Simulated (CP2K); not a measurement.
# C3H5 (cyclopropyl) at GFN2-xTB

Aim: the energy difference between two shapes of C3H5 (cyclopropyl) at GFN2-xTB, from 2 runs. 

The calculation is run with CP2K 2026.2.

3 further runs of the same task are left out: 3 set aside as unsound or not needed.

## 1. The structure to begin with

The species is C3H5 (8 atoms), meant as a doublet with charge 0. As SMILES, `[CH]1CC1`. The coordinates come from a PBE0-D4/def2-TZVP relaxation.

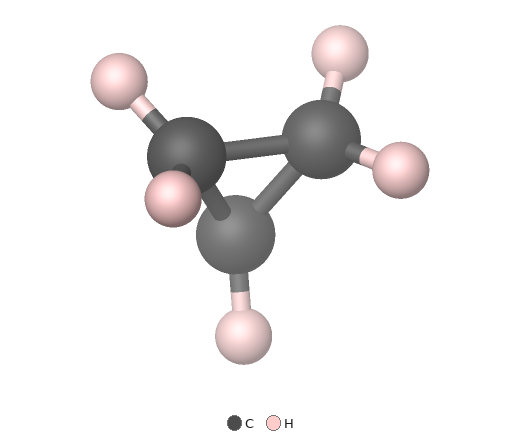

The structure, seen from a chosen angle (carbon dark grey, hydrogen pink).

## 2. Energy and gradient at GFN2-xTB

Input file mol.inp:

```
&force_eval
  method Quickstep
  &dft
    multiplicity 2
    spin_polarized T
    ! Quickstep
    &qs
      method XTB
      eps_default 1.0E-10
      &xtb
        gfn_type TBLITE
        &tblite
          method GFN2
        &end tblite
        check_atomic_charges F
      &end xtb
    &end qs
    ! cluster boundary conditions
    &poisson
      periodic NONE
      poisson_solver ANALYTIC
    &end poisson
    ! SCF settings
    &scf
      scf_guess ATOMIC
      eps_scf 1.0E-07
      max_scf 150
      added_mos 4
      &diagonalization
        algorithm STANDARD
      &end diagonalization
      &mixing
        method DIRECT_P_MIXING
        alpha 0.4
      &end mixing
    &end scf
    &print
      &moments
        periodic F
        reference COM
        max_moment 1
      &end moments
      &mo ON
        energies T
        occupation_numbers T
        ndigits 6
        &each
          qs_scf 0
        &end each
        add_last NUMERIC
      &end mo
      &hirshfeld OFF
      &end hirshfeld
    &end print
  &end dft
  ! structure
  &subsys
    ! box in angstrom
    &cell
      abc 18.6 18.8 18.4
      periodic NONE
    &end cell
    &coord
      C     -0.922400    -0.237300    -0.208900
      C      0.037400     0.758900     0.254400
      C      0.443600    -0.691200     0.028700
      H     -1.570500    -0.284700    -1.070600
      H      0.388600     1.518600    -0.439000
      H     -0.013700     1.097500     1.285600
      H      0.653200    -1.283800     0.915000
      H      1.075900    -0.935200    -0.820900
    &end coord
    &topology
      &center_coordinates
      &end center_coordinates
    &end topology
  &end subsys
  ! extra output
  &print
    &forces ON
    &end forces
  &end print
&end force_eval

&global
  project_name mol
  run_type ENERGY_FORCE
  print_level MEDIUM
&end global
```

Launch:

```console
$ OMP_NUM_THREADS=1 cp2k.psmp mol.inp > mol.out
```

Standard output:

```text
CP2K| version string:                                       CP2K version 2026.2
[...]
 GLOBAL| Method name                                                        CP2K
[...]
 GLOBAL| Run type                                                   ENERGY_FORCE
[...]
                             - Atoms:                                          8
[...]
                             - Spherical basis functions:                     17
[...]
 Number of electrons:                                                          9
[...]
  *** SCF run converged in    13 steps ***
[...]
  Fermi energy:                                                -0.31787412694123
[...]
 TB_DIPOLE| Moment [Debye]          0.23801905       0.05707896       0.06148807
 TB_DIPOLE| Derivative [a.u.]       0.00000000       0.00000000       0.00000000
[...]
 ENERGY| Total FORCE_EVAL ( QS ) energy [hartree]             -8.849198977035977
 FORCES| Atomic forces [hartree/bohr]
 FORCES|   Atom     x               y               z               |f|
 FORCES|      1 -9.86858940E-03 -1.73201870E-03 -6.72013198E-03   1.20643740E-02
 FORCES|      2  3.65219310E-03 -4.49737630E-05  1.66460542E-03   4.01390686E-03
 FORCES|      3  3.18628809E-03  1.44260457E-03  1.91451100E-03   3.98734148E-03
 FORCES|      4  4.37470938E-03  3.01836284E-04  5.93051683E-03   7.37565029E-03
 FORCES|      5 -5.80512061E-04 -2.90126019E-04  2.22342486E-03   2.31620065E-03
 FORCES|      6 -4.75244119E-05  1.04303322E-04 -3.63775170E-03   3.63955700E-03
 FORCES|      7 -2.67044809E-04  9.16705827E-04 -3.51631162E-03   3.64363965E-03
 FORCES|      8 -4.49519874E-04 -6.98331527E-04  2.14113719E-03   2.29656342E-03
 FORCES| Sum     8.04478012E-17  1.53414607E-16 -3.85975973E-17
 FORCES| Total atomic force                                       1.77475815E-16
[...]
```

Wall time 1.6 s (1 thread of Intel Xeon Platinum 8259CL at 2.50GHz (Skylake/Cascade Lake), shared host); peak memory 0.19 GiB.

## 3. The distorted shape

Input file job.inp:

```
&FORCE_EVAL
 METHOD QUICKSTEP
 &DFT
  CHARGE 0
  MULTIPLICITY 2
  LSD T
  &QS
   METHOD XTB
   EPS_DEFAULT 1.0E-10
   &XTB
    GFN_TYPE TBLITE
    &TBLITE
     METHOD GFN2
    &END
    CHECK_ATOMIC_CHARGES F
   &END
  &END
  ! cluster boundary conditions
  &POISSON
   PERIODIC NONE
   POISSON_SOLVER ANALYTIC
  &END
  &SCF
   SCF_GUESS ATOMIC
   EPS_SCF 1.0E-07
   MAX_SCF 150
   ADDED_MOS 4
   &DIAGONALIZATION
    ALGORITHM STANDARD
   &END
   &MIXING
    METHOD DIRECT_P_MIXING
    ALPHA 0.4
   &END
  &END
  &PRINT
   &MOMENTS
    PERIODIC F
    REFERENCE COM
    MAX_MOMENT 1
   &END
   &MO ON
    ENERGIES T
    OCCUPATION_NUMBERS T
    NDIGITS 6
    &EACH
     QS_SCF 0
    &END
    ADD_LAST NUMERIC
   &END
   &HIRSHFELD OFF
   &END
  &END
 &END
 ! structure
 &SUBSYS
  ! box in angstrom
  &CELL
   ABC [angstrom] 18.7 18.8 18.4
   PERIODIC NONE
  &END
  &COORD
   C     -0.875188    -0.181953    -0.295083
   C      0.032155     0.769822     0.166003
   C      0.512358    -0.621890    -0.024027
   H     -1.593553    -0.289545    -1.126351
   H      0.365447     1.468550    -0.446416
   H      0.039312     1.012709     1.270984
   H      0.659077    -1.335150     0.940464
   H      1.107215    -0.940690    -0.924476
  &END
  &TOPOLOGY
   &CENTER_COORDINATES
   &END
  &END
 &END
 &PRINT
  &FORCES ON
  &END
 &END
&END
&GLOBAL
 PROJECT_NAME job
 RUN_TYPE ENERGY_FORCE
 PRINT_LEVEL MEDIUM
&END
```

Launch:

```console
$ OMP_NUM_THREADS=1 cp2k.psmp job.inp > job.out
```

Standard output:

```text
CP2K| version string:                                       CP2K version 2026.2
[...]
 GLOBAL| Method name                                                        CP2K
[...]
 GLOBAL| Run type                                                   ENERGY_FORCE
[...]
                             - Atoms:                                          8
[...]
                             - Spherical basis functions:                     17
[...]
 Number of electrons:                                                          9
[...]
  *** SCF run converged in    14 steps ***
[...]
  Fermi energy:                                                -0.31127752098576
[...]
 TB_DIPOLE| Moment [Debye]          0.18186927       0.36173737       0.00896787
 TB_DIPOLE| Derivative [a.u.]       0.00000000       0.00000000       0.00000000
[...]
 ENERGY| Total FORCE_EVAL ( QS ) energy [hartree]             -8.824636531896674
 FORCES| Atomic forces [hartree/bohr]
 FORCES|   Atom     x               y               z               |f|
 FORCES|      1 -4.14310706E-02 -4.48265519E-02 -2.41258615E-02   6.56354367E-02
 FORCES|      2  1.07302571E-02 -1.06019315E-02  9.07744821E-02   9.20192696E-02
 FORCES|      3  1.13058622E-03 -5.86449324E-02  6.75036628E-03   5.90429824E-02
 FORCES|      4  1.60729538E-02  3.29952073E-03  1.63336721E-02   2.31520091E-02
 FORCES|      5  2.86720157E-02  6.48493340E-02 -4.54315997E-02   8.42113464E-02
 FORCES|      6 -5.41607819E-03  5.78368847E-03 -2.34813232E-02   2.47822012E-02
 FORCES|      7 -2.39045778E-03  3.29594584E-02 -4.43399491E-02   5.52998307E-02
 FORCES|      8 -7.36820626E-03  7.18141417E-03  2.35202130E-02   2.56722339E-02
 FORCES| Sum    -1.25767452E-16  6.59194921E-17 -3.46944695E-17
 FORCES| Total atomic force                                       1.46172972E-16
[...]
```

Wall time 1.4 s (1 thread of Intel Xeon Platinum 8259CL at 2.50GHz (Skylake/Cascade Lake), shared host); peak memory 0.19 GiB.

## 4. Summary of results

Level: GFN2-xTB.

```
                                                  quantity        value
                                 first shape: total energy  -8.84920 Eh
    first shape: dipole moment (from atomic charges alone)       0.25 D
           first shape: HOMO energy (highest over α and β)     -9.20 eV
            first shape: LUMO energy (lowest over α and β)     -8.10 eV
                     first shape: largest force on an atom   0.620 eV/Å
                             distorted shape: total energy  -8.82464 Eh
distorted shape: dipole moment (from atomic charges alone)       0.40 D
       distorted shape: HOMO energy (highest over α and β)     -9.01 eV
        distorted shape: LUMO energy (lowest over α and β)     -7.93 eV
                 distorted shape: largest force on an atom   4.732 eV/Å
                    energy change with the atoms displaced     0.668 eV
```

With the atoms displaced the energy rises by 0.67 eV (15.4 kcal/mol). The first shape isn't relaxed at this level, so the change isn't measured from a minimum. The largest force (first shape) is 0.62 eV/Å: the shape isn't a stationary point for this species at this level. The dipole (first shape) comes from point charges on the atoms alone, without atomic dipoles, so it is partial. The dipole (distorted shape) comes from point charges on the atoms alone, without atomic dipoles, so it is partial.
